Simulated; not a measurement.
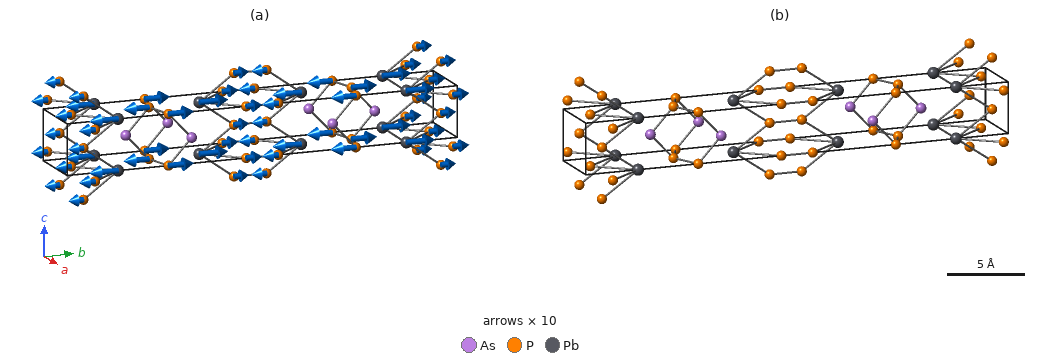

The structure of solid AsP$_{3}$Pb (built on the YSi3Ni-65 type type) before (left) and after (right) a relaxation, at one scale. The blue arrows give the displacements (the part carried along by the change of the cell is left out), magnified 10 times.

Style: ball-and-stick. Shown: the conventional cell (2 times the calculation's cell), slightly off an axis. Lengths and directions refer to the drawn axes.

Method: DFT, r2SCAN+rVV10, plane waves, PAW.

The input:
```yaml
crystal:
  lattice:
    - [2.1149779229, -13.704095881, 0.0]
    - [2.1149779229, 13.704095881, 0.0]
    - [0.0, 0.0, 3.4841870854]
  atoms:
    - { symbol: As, position: [0.6808009119, 0.3191990881, 0.5] }
    - { symbol: As, position: [0.3191990881, 0.6808009119, 0.5] }
    - { symbol: P, position: [0.5409854927, 0.4590145073, 0.0] }
    - { symbol: P, position: [0.4590145073, 0.5409854927, 0.0] }
    - { symbol: P, position: [0.7400257873, 0.2599742127, 0.0] }
    - { symbol: P, position: [0.2599742127, 0.7400257873, 0.0] }
    - { symbol: P, position: [0.041652845, 0.958347155, 0.5] }
    - { symbol: P, position: [0.958347155, 0.041652845, 0.5] }
    - { symbol: Pb, position: [0.8697428532, 0.1302571468, 0.0] }
    - { symbol: Pb, position: [0.1302571468, 0.8697428532, 0.0] }
kpoints:
  mp_grid: { grid: [6, 6, 6] }
hamiltonian:
  xc: r2scan
  dispersion: rvv10
scf:
  occupations: { method: fermi_dirac, width: 0.03 }
relax:
  f_tol: 0.01
  cell: {}
  max_steps: 120
```

Run as
```bash
dft run input.yaml --threads 4 --pin off --max-ram 4608MiB --backend cpu --events-out ev --progress --plain --runs-dir out
```

Summarise the run.

Answer. The energy falls by 40.7 meV per atom in 9 accepted moves (11 points after the start). The largest force component goes from 0.72 to 0.0071 eV/Å. Pressure: 0.96 GPa at the start and −0.01 GPa at the end. The line search rejected the trial step at point 3 of the run, counted from 0. At 1 point the geometry stayed and the basis and grid were re-selected for the new cell (energy shift of 0.1 meV per atom at most each time). The largest moves relative to the cell, 0.20 Å, are those of Pb9 and Pb10. Pb10 goes along +b. Largest moves by element: Pb 0.20 Å, P 0.18 Å, As 0.04 Å. The volume changes by +2.5 %, with a 4.230 → 4.014 Å (−5.1 %), b 27.408 → 29.669 Å (+8.2 %), c 3.484 → 3.478 Å (−0.2 %). Some distances before and after: P7–Pb10 2.989 → 3.072 Å, P3–P4 2.247 → 2.204 Å, P5–P6 2.185 → 2.220 Å, P7–P8 2.283 → 2.259 Å. Among the angles between lasting bonds that change: P5–P6–P5 151.0° → 129.3°, As2–P6–P5 99.8° → 106.9°, Pb10–P7–Pb10 71.3° → 68.9°. The space group stays Cmmm (No. 65).

Run time: the r2SCAN+rVV10 relaxation behind this (10 atoms in its input) took 5.3 min of wall time on 4 threads of Arm Neoverse V1, with a peak memory of 1.6 GiB. The host was shared, so the time is rough. The program was a development build.
